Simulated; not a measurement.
# Is the response still linear at 0.35 V/Å? puckered SnTe bilayer, AB

The dipole of a slab grows in proportion to a weak field along its normal. Does the weak-field slope carry to a strong field?

**Method.** Plane waves with PAW datasets (the program's set soft_2), LDA; atoms held at their relaxed places, 18 Å of vacuum, dipole correction, cell area 19.78 Å², 10×10 k-points, smearing 0.05 eV. Without field the slab has a gap of 0.32 eV.

| run | field (V/Å) | dipole (e·Å) |
| --- | --- | --- |
| run 1 | −0.10 | −0.12639 |
| run 2 | 0.00 | 0.00000 |
| run 3 | 0.10 | 0.12639 |
| run 4 | 0.35 | ? |

**Question.** What value belongs in the row marked “?”, and how far can the other rows tell?

A least-squares line through the 3 rows shown has slope 1.263900 and intercept 0.000000; no row lies more than 0.00001 e·Å off it. A perfect conductor with that slope would be 180.95 × 1.26390 / 19.78 = 11.56 Å thick. At 0.35 it gives 1.263900 × 0.35 + 0.000000 = 0.44236 e·Å, beyond the rows fitted. Rounding and scatter of the rows alone allow about ±0.00002 e·Å there.

The run itself gives 0.44262 e·Å: a miss of +0.00026 e·Å. That is under 1 % of the induced dipole, so the response is still linear.

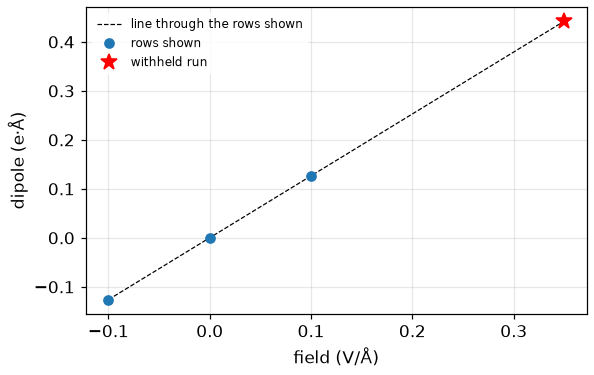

The fit and the withheld run.

Caveats: Ions are held, so this is the electronic response. Of the series that stay linear within 1 %, this collection keeps about one in seven, and it keeps all that bend. With a small gap or none the response hangs on mesh and smearing, which were not varied here. Spin-orbit coupling is left out, which changes the bands of elements this heavy.

Measured cost of this study's runs, whether or not they are used above (SnTe, 8 atoms, cutoff 420 eV), all on 4 threads of Arm Neoverse V1, shared host:

| run | level | k-mesh | runs | wall time |
| --- | --- | --- | --- | --- |
| cell relaxation | LDA | 8×8×1 | 1 | 13 min |
| SCF, bands and DOS | LDA | 10×10×1 | 2 | 2.1 to 2.4 min each |
| SCF and bands | LDA | 10×10×1 | 4 | 2 to 2.1 min each |
| relaxation of atoms | LDA | 8×8×1 | 2 | 2.8 to 3 min each |
| SCF and bands | PBE, spin-orbit | 8×8×1 | 2 | 12 to 17 min each |
